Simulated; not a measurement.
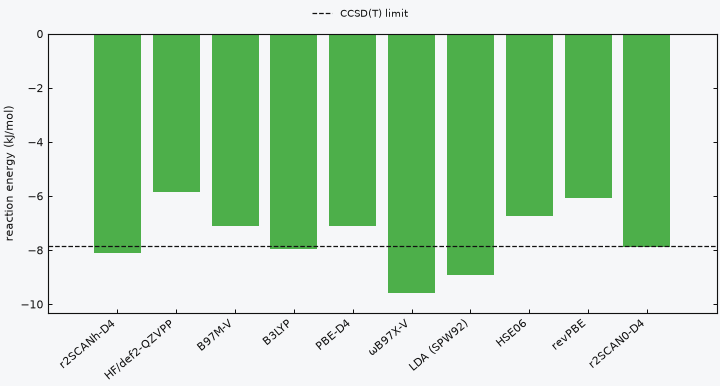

Electronic reaction energy of C₃H₈MgO (CC(C)[O][MgH]) + BH₃O (BO) → C₃H₉BO (BOC(C)C) + MgH₂O ([OH][MgH]) (SMILES in brackets) at several levels (functionals in def2-TZVPP unless a basis is named), isolated molecules at PBE0-D4 triple-zeta geometries, minima by their frequencies, no zero-point or thermal terms. The line is frozen-core CCSD(T) at the basis limit (MP2 extrapolated from triple and quadruple zeta, plus CCSD(T) less MP2 in a smaller set). No dispersion term is added to B3LYP, HSE06 and revPBE.

### What range do the values span, the line included?

From −9.6 kJ/mol (ωB97X-V) to −5.9 kJ/mol (HF/def2-QZVPP).

### Which level comes closest to the line (CCSD(T) limit), and which misses most?

Closest r2SCAN0-D4 (−7.9 kJ/mol), against −7.9 kJ/mol; farthest HF/def2-QZVPP (−5.9 kJ/mol).

Known limits of this run: outer-core shells are correlated without core-valence functions, which makes the correlated values less sure; one conformer of each flexible molecule.
